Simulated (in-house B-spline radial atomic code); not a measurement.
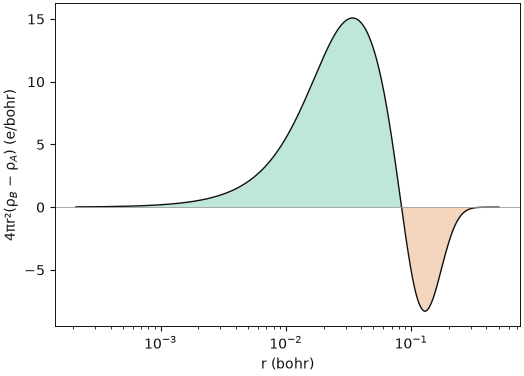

The Am⁷⁰⁺ ion was computed in two configurations: [He] 2s2 2p5 3s2 3p6 3d8 (2p1/2: 1, 2p3/2: 4, 3d3/2: 3.2, 3d5/2: 4.8); [Ne] 3s2 3p5 3d8 (3p1/2: 2, 3p3/2: 3, 3d3/2: 3.2, 3d5/2: 4.8). Theory: Dirac-Hartree-Fock, average of configuration, Fermi nucleus, basis-set limit (computed with an in-house B-spline radial code).

The plot shows the radial density of run B less that of run A; on the logarithmic r axis, areas aren't charges.

### Which run is A and which is B? Where does the charge move?

A is [He] 2s2 2p5 3s2 3p6 3d8 (2p1/2: 1, 2p3/2: 4, 3d3/2: 3.2, 3d5/2: 4.8); B is [Ne] 3s2 3p5 3d8 (3p1/2: 2, 3p3/2: 3, 3d3/2: 3.2, 3d5/2: 4.8). B holds 0.76 electrons more than A where the difference is positive (most at r = 0.034 bohr) and 0.76 electrons fewer where it is negative (most at r = 0.13 bohr), with no net change. The energy of B less that of A is −18.81 keV.

Run times: of two timed runs behind this, the shorter needed 0.28 s of wall time and the longer 0.29 s, on one thread (processor not recorded).
